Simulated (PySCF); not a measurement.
# NMR shielding calculation of C5H10

The run: NMR shielding calculation of C5H10 (2-methyl-1-butene), SMILES C=C(C)CC. Method and program: GIAO PBE0/pcSseg-1 NMR shielding, non-relativistic, gas phase (PySCF 2.14.0).

Some settings of this run were made unusual or wrong on purpose. The geometry comes from this level: GFN2-xTB.

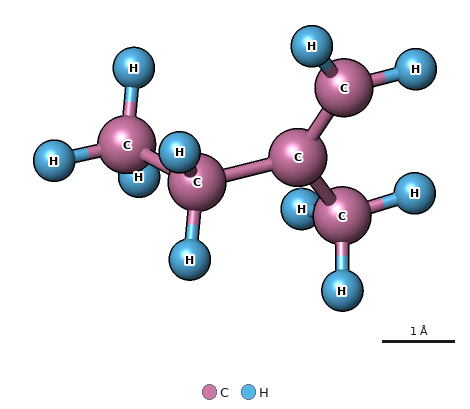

*The input geometry (ball-and-stick view, seen at a tilt).*

### Outcome

| quantity | value |
| --- | --- |
| outcome | converged |
| total energy | −196.267912 hartree |
| HOMO | −7.06 eV |
| LUMO | 0.63 eV |
| dipole moment | 0.54 D |
| isotropic shielding, C | 29.5 to 169.3 ppm |
| isotropic shielding, H | 26.7 to 30.9 ppm |
| hardware | 1 CPU thread, shared host |
| wall time | 12 s |
| peak memory | 0.55 GiB |

### What went wrong

Some settings of this run were drawn to be unusual or wrong. It converged; results that depend on the unusual settings are not reference values.

### Input
```
{"job": {"kind": "nmr", "xc": "PBE0", "basis": "pcSseg-1", "pop": true, "scf": {"aux": "cc-pvdz-ri", "max_cycle": 72}}, "charge": 0, "multiplicity": 1}
C     -1.379987     0.932145     0.616166
C     -0.659503     0.226296    -0.239918
C     -1.165998    -1.042921    -0.854379
C      0.727983     0.644906    -0.645415
C      1.798920    -0.183379     0.066883
H     -2.368081     0.627374     0.917920
H     -1.011721     1.845337     1.052642
H     -0.517082    -1.877781    -0.593680
H     -2.172767    -1.268203    -0.512765
H     -1.175658    -0.957859    -1.940791
H      0.844389     0.525395    -1.725491
H      0.875954     1.698766    -0.402334
H      2.791226     0.167401    -0.207569
H      1.721416    -1.233467    -0.204144
H      1.686495    -0.096024     1.145308
```

The first line tells a small driver script what to run in PySCF; the rest is the geometry in Å.

Launched with:
```bash
OMP_NUM_THREADS=1 python <driver script> task.json out
```

### Log
```
final grid: 109760 points
cycle   1  E = -196.2233670066  dE =  3.527e-01  |g| = 3.980e-01  |ddm| = 3.225e+00
cycle   2  E = -196.2223893629  dE =  9.776e-04  |g| = 4.121e-01  |ddm| = 7.298e-01
cycle   3  E = -196.2678379210  dE = -4.545e-02  |g| = 1.783e-02  |ddm| = 3.794e-01
cycle   4  E = -196.2678863689  dE = -4.845e-05  |g| = 1.033e-02  |ddm| = 2.467e-02
cycle   5  E = -196.2679062427  dE = -1.987e-05  |g| = 4.847e-03  |ddm| = 1.169e-02
cycle   6  E = -196.2679119882  dE = -5.746e-06  |g| = 9.824e-04  |ddm| = 4.443e-03
cycle   7  E = -196.2679122276  dE = -2.394e-07  |g| = 1.846e-04  |ddm| = 9.310e-04
cycle   8  E = -196.2679122357  dE = -8.119e-09  |g| = 3.651e-05  |ddm| = 1.955e-04
cycle   9  E = -196.2679122361  dE = -3.287e-10  |g| = 9.066e-06  |ddm| = 4.814e-05
converged SCF energy = -196.2679122361

GIAO shielding tensors (ppm)
atom      isotropic    diamagn.    paramagn.     s11        s22        s33       span
  0 C       70.647     253.482    -182.835    -30.388    100.339    141.989    172.376
  1 C       29.536     261.359    -231.822    -96.607     24.080    161.136    257.743
  2 C      162.681     246.993     -84.311    142.928    158.075    187.040     44.112
  3 C      150.466     246.843     -96.377    138.818    141.068    171.511     32.693
  4 C      169.319     247.978     -78.660    152.847    169.034    186.075     33.229
  5 H       26.678      31.565      -4.888     23.914     25.344     30.776      6.862
  6 H       26.685      32.264      -5.579     23.569     25.368     31.117      7.549
  7 H       29.575      30.493      -0.918     25.176     29.505     34.043      8.866
  8 H       29.906      30.246      -0.340     26.076     28.606     35.036      8.960
  9 H       30.066      29.329       0.738     26.329     28.242     35.629      9.300
 10 H       29.814      31.215      -1.401     26.613     28.566     34.263      7.650
 11 H       29.474      31.977      -2.503     25.385     28.772     34.266      8.881
 12 H       30.506      29.143       1.363     26.451     27.599     37.469     11.019
 13 H       30.402      30.873      -0.472     25.873     29.985     35.346      9.473
 14 H       30.897      30.916      -0.019     27.102     29.220     36.369      9.266
```

Hardware: one thread of Arm Neoverse V1. The machine was shared with other jobs.
